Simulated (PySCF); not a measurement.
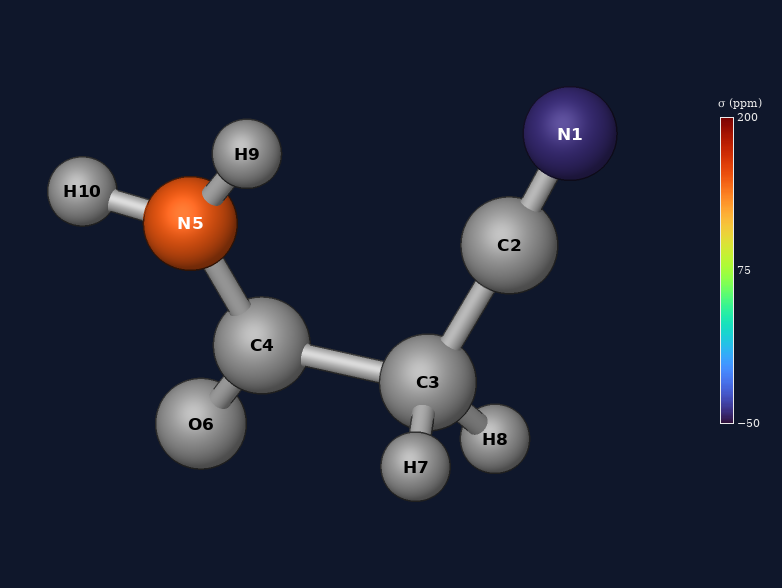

Atoms are coloured by their isotropic NMR shieldings (N only, the others grey). Geometry: an end point of a reaction path computed with GFN2-xTB. Properties computed with GIAO PBE0/pcSseg-1 NMR shielding, non-relativistic, gas phase (PySCF 2.14.0).

Give the isotropic NMR shieldings of the N atoms atom by atom.

```csv
atom,σ (ppm)
N1,−40.7
N5,150.5
```

Cost: the PBE0/pcSseg-1 NMR shielding run behind this (10 atoms in its input) took 20 s of wall time on one thread (processor not recorded).
